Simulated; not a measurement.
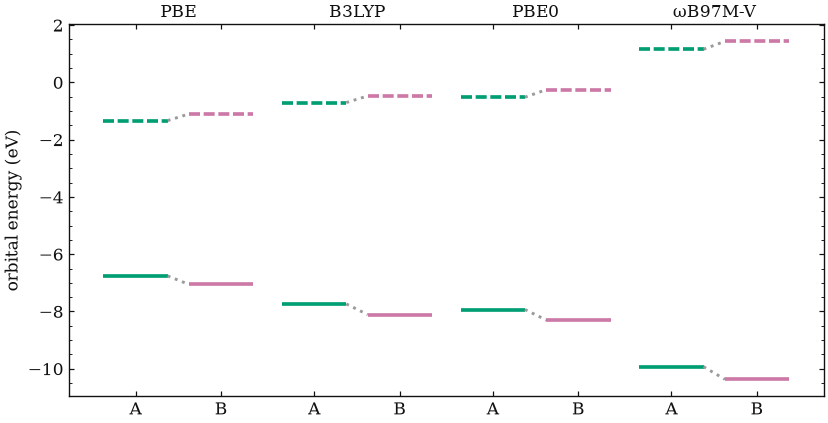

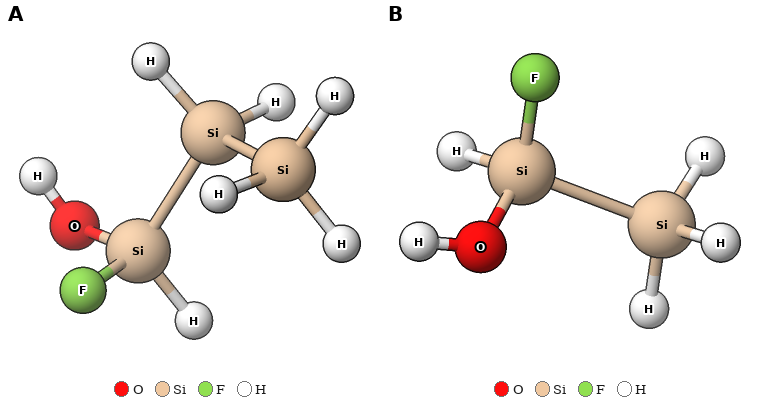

One change: A, Si₃H₇OF (SMILES O[Si@H](F)[SiH2][SiH3]), becomes B, Si₂H₅OF (SMILES O[Si@@H](F)[SiH3]). SiH₃ on Si is replaced by H. HOMO (solid) and LUMO (dashed) computed in def2-TZVPP at PBE0-D4/def2-TZVP geometries, both minima by their frequencies, gas phase. Empty levels above zero depend strongly on the basis.

**What does the change do to HOMO and LUMO?**

PBE: the HOMO falls by 0.30 eV, the LUMO rises by 0.23 eV, and the separation goes from 5.43 to 5.96 eV. B3LYP: the HOMO falls by 0.37 eV, the LUMO rises by 0.23 eV, and the separation goes from 7.03 to 7.64 eV. PBE0: the HOMO falls by 0.37 eV, the LUMO rises by 0.26 eV, and the separation goes from 7.42 to 8.05 eV. ωB97M-V: the HOMO falls by 0.44 eV, the LUMO rises by 0.28 eV, and the separation goes from 11.09 to 11.81 eV.

**Do the functionals agree on the effect?**

They agree on the direction for both levels; the HOMO shift lies between −0.44 and −0.30 eV and the LUMO shift between 0.23 and 0.28 eV, while the separations themselves differ by up to 5.8 eV between functionals.

Known limits of this run: one conformer of each flexible molecule.
